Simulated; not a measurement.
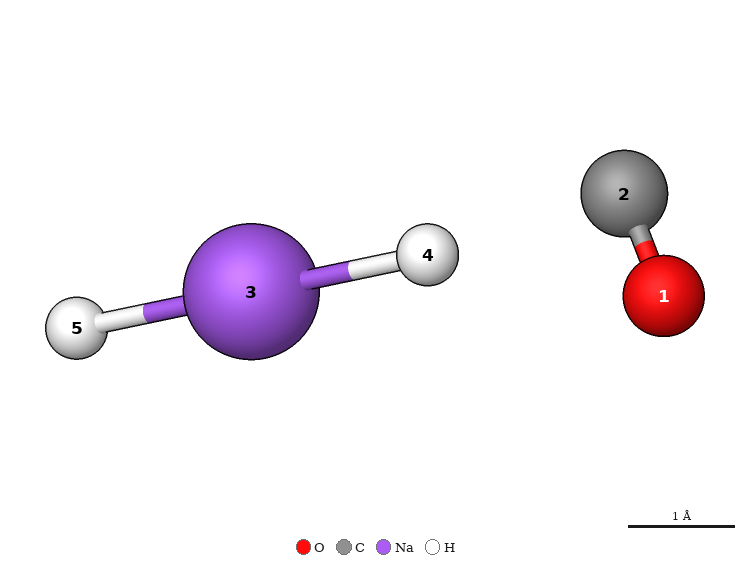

The atoms are numbered. Charge −1, singlet. The geometry was computed by an optimisation with PBE0-D4/def2-TZVPD. No frequency run is at hand to confirm it as a minimum.

What are the angles H4–Na3–H5?

```tsv
angle	degrees
H4–Na3–H5	180.0
```

The PBE0-D4/def2-TZVPD run behind this (5 atoms in its input) took 2.2 min (wall time) on 2 threads of Intel Xeon Platinum 8259CL. The host was shared, and the program was a development build.
